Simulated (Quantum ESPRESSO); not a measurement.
# Dipole at the next field: honeycomb GaAs, 1 layer

Method. Quantum ESPRESSO 7.5, LDA, GBRV ultrasoft; sawtooth field along the normal with dipole correction, ions clamped, threshold 1e-9 Ry; cell area 14.181 Å².

```tsv
field (V/Å)	dipole (e Å a cell)
0	0.05505
0.1	0.08024
0.2	0.10530
```

**Question.** What is the dipole at 0.3 V/Å, and what electrostatic thickness 4πα/A follows from the rows?

By hand: The slope is (0.10530 − (0.05505))/0.2 = 0.2512 e Å²/V, so 4πα/A = 180.95 × 0.2512/14.181 = 3.21 Å. Linear response gives p = 0.05505 + 0.2512 × (0.3) = 0.13042 e Å; a parabola through the three rows gives 0.13023.

What the calculation gave: p = 0.13045 e Å. The line misses by 0.0 % of the induced dipole and the parabola by 0.3 %. The response is linear over this range.

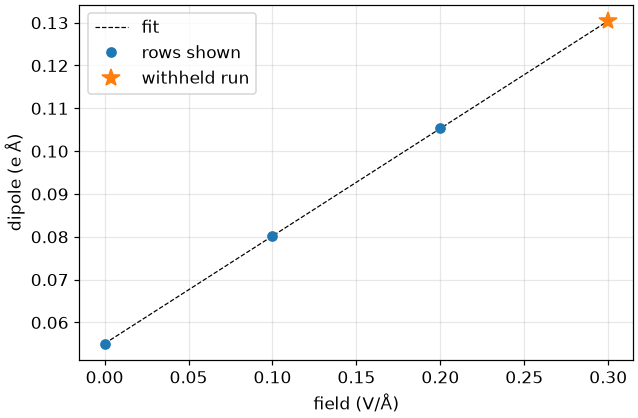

The rows shown, the fit and the withheld run.

Caveats: Electrons alone respond; local and semilocal functionals tend to overscreen.

Measured cost of this study's runs, whether or not they are used above (Quantum ESPRESSO's pw.x, SCF, LDA, GaAs, 2 atoms, k-mesh 12×12×1, cutoff 40 Ry): 4 runs, 29 to 43 s each, on 4 MPI ranks of Arm Neoverse V2, shared host.

[Logs are printed without paths, hosts, clocks, repeated set-up lines and the standing remarks that a program may print on its own settings, such as how far it seeks lower states.]
